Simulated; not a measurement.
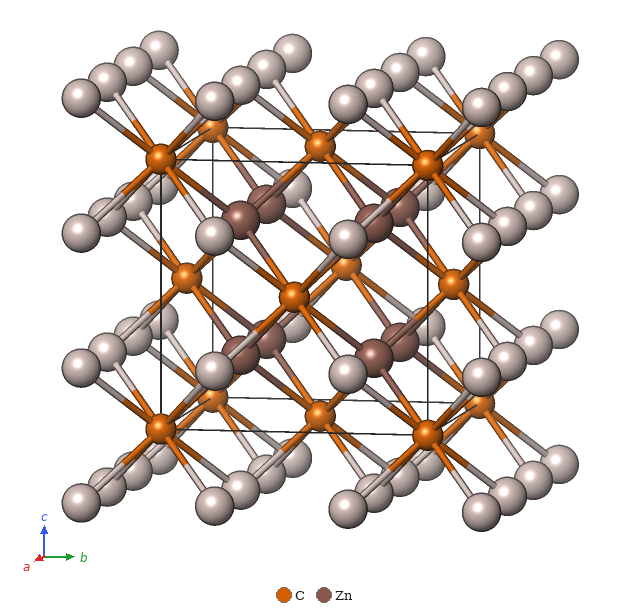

An orthographic ball-and-stick view of the structure, slightly off an axis. The parallelepiped is the conventional unit cell. Bonded neighbours in the next cells are drawn too, in fainter colours.

Zn2C, antifluorite, space group Fm-3m (No. 225), a = 4.888 Å, b = 4.888 Å, c = 4.888 Å, α = 90.00°, β = 90.00°, γ = 90.00°. It goes back to a structure type filled with these elements by a generator (whether the compound takes this form wasn't checked). The cell was then strained or its atoms displaced on purpose. A calculation with the program used it as input.

This one geometry was computed with an electronic-structure code (DFT, plane waves, PAW) at three levels of theory: HSE06, PBE and r2SCAN. It was relaxed with r2SCAN and then strained.

Q: Which level gives the highest pressure at this volume, and what does that say about its equilibrium volume?

A: Highest: PBE (38.7 GPa), which points to the largest equilibrium volume. Lowest, with the smallest volume: r2SCAN (33.8 GPa). Levels within 0.5 GPa of each other can't be told apart.

Q: How does the band gap change with the level of theory?

A: PBE: a gap of 0.51 eV, direct; r2SCAN: a gap of 0.74 eV, direct; HSE06: a gap of 1.53 eV, direct.

Q: Collect the results in a table.

A:
| level | cutoff (eV) | k-mesh of the run's cell | gap (eV) | pressure (GPa) |
| --- | --- | --- | --- | --- |
| HSE06 | 420 | 6×6×6 | 1.53 | 35.9 |
| PBE | 420 | 8×8×8 | 0.51 | 38.7 |
| r2SCAN | 500 | 8×8×8 | 0.74 | 33.8 |

Gaps are taken on the k-mesh, the band path or extra points of each run.

Wall times with 3 atoms in the input: PBE single point, 1.8 s; r2SCAN single point, 3.5 s; HSE06 single point, 68 s. They ran on 4 threads (processor not recorded). This isn't a like-for-like benchmark. The program was a development build.
